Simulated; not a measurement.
The crystal is Ge2H (hydrogen-terminated (111) film, 4 layers).

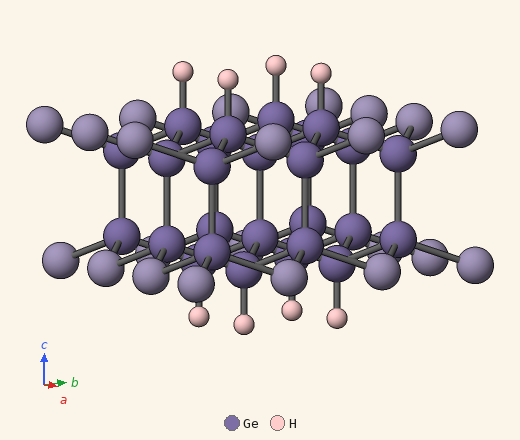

The structure (germanium purple, hydrogen pink). 2×2×1 cells are drawn. Some periodic images of atoms are drawn too.

The cell holds 6 atoms: 4 Ge and 2 H. Cell: a = 4.001 Å, b = 4.001 Å, c = 37.400 Å, α = 90.0°, β = 90.0°, γ = 120.0°. It derives from Ge. Vacuum lies along c.

```xyz
6
Lattice="4.0008 0.0000 0.0000 -2.0004 3.4648 0.0000 0.0000 0.0000 37.4000" Properties=species:S:1:pos:R:3
Ge    0.0000    2.3099   16.7013
Ge    0.0000    0.0000   17.4822
Ge    0.0000    0.0000   19.9178
Ge    2.0004    1.1549   20.6987
H     0.0000    2.3099   15.1496
H     2.0004    1.1549   22.2504
```

The structure was relaxed with PBEsol (ions only). The runs that relaxed it are not among those shown.

Gaps computed with an electronic-structure code without a self-energy: PBEsol 0.71 eV.

Estimate the G0W0@PBEsol gap with 6×6×1 mesh, 764 empty bands, screening to 75 eV, PAW set soft_1 files.

About 1.52 eV: on its mesh the run moves the gap from 0.71 eV by +0.80 eV. Bands and cutoff are finite, so the gap is not at the basis limit. The miss can reach some tenths of an eV and take either sign; the mesh is an error of its own. In a film the band edges may be surface states, so its gap need not approach the bulk's. At these cutoffs the gaps of films stand short of the band limit, often by tenths of an eV, while the trend with thickness is less touched. In a film the band edges may be surface states, so its gap need not approach the bulk's. At these cutoffs the gaps of films stand short of the band limit, often by tenths of an eV, while the trend with thickness is less touched. The mesh in the plane is coarse for a sheet; gap and any exciton binding can still move on denser ones. The many-body steps are scalar-relativistic: spin-orbit coupling is not in them.

Measured cost of the runs behind these results (PBEsol, Ge2H, 6 atoms, k-mesh 6×6×1, cutoff 420 eV), all on 1 × NVIDIA H100 80GB HBM3 (shared by up to 6 runs) with 3 threads of AMD EPYC 7R13 (Zen 3), shared host:

| run | empty bands | screening cutoff | frequencies | wall time |
| --- | --- | --- | --- | --- |
| SCF and bands | – | – | – | 18 s |
| G0W0 | 764 | 75 eV | contour deformation | 61 s |

[Paths, hosts, dates, memory and timing lines, banners, echoed tables and standing remarks are left out of the program output.]

[Logs are printed without paths, hosts, clocks, repeated set-up lines and the standing remarks that a program may print on its own settings, such as how far it seeks lower states.]

[Runs of the session that timed out or met a known fault of the program may be left out.]

[Cells called generated may have been cut or substituted from an entry of the Crystallography Open Database or the Materials Project.]

[Hosts, paths, dates, database ids (printed as entryN), source tags and the programs' standing remarks are cut or masked in the printed files.]
